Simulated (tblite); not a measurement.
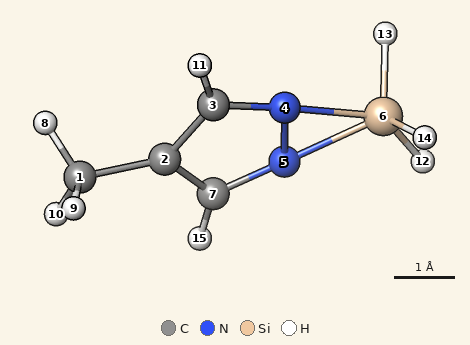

*The input geometry (ball-and-stick view, seen at a tilt; atoms are numbered from 1 in the order of the input).*

Bond lengths as drawn: C–C 1.39 to 1.49 Å, C–H 1.07 to 1.09 Å, C–N 1.32 Å, H–Si 1.46 to 1.48 Å, N–N 1.34 Å and N–Si 1.84 to 1.87 Å.

## C$_{4}$H$_{8}$N$_{2}$Si: relaxed scan

C$_{4}$H$_{8}$N$_{2}$Si, computed with GFN2-xTB relaxed scan under a harmonic restraint, gas phase (tblite 0.8.0).

## Input file
```
{"job": {"xc": "GFN2-xTB", "basis": "xTB", "coordinate": [["d", [5, 4], 1], ["d", [5, 3], -1]], "kind": "drive"}, "charge": 0, "multiplicity": 1}
C     -2.602759    -0.087571    -0.224396
C     -1.119708    -0.031815    -0.088878
C     -0.357142    -0.159467     1.075030
N      0.923990    -0.057477     0.755552
N      1.027342     0.129838    -0.567021
Si     2.703324     0.093020     0.202383
C     -0.183248     0.149864    -1.104063
H     -3.083281     0.564623     0.504017
H     -2.966821    -1.102298    -0.058511
H     -2.894558     0.225303    -1.224219
H     -0.678865    -0.312908     2.086648
H      3.497741     0.291396    -1.031851
H      2.978023     1.251151     1.044669
H      3.083870    -1.219095     0.712753
H     -0.332865     0.290488    -2.156950
```

The first line tells a small driver script what to run in tblite; the rest is the geometry in Å.

Launched with:
```bash
OMP_NUM_THREADS=1 python <driver script> task.json out
```

## Log
```
point  coordinate     E/eV
  0      0.069     -550.11916
  1      0.205     -550.08351
  2      0.357     -550.13359
  3      0.495     -550.26616
  4      0.611     -550.40343
  5      0.715     -550.51225
  6      0.813     -550.58423
  7      0.906     -550.61562
```

## Summary

- outcome: converged
- hardware: 1 CPU thread, shared host
- wall time: 0.91 s
- peak memory: 0.19 GiB

Hardware used: one thread of AMD EPYC 9R45. The machine was shared with other jobs.
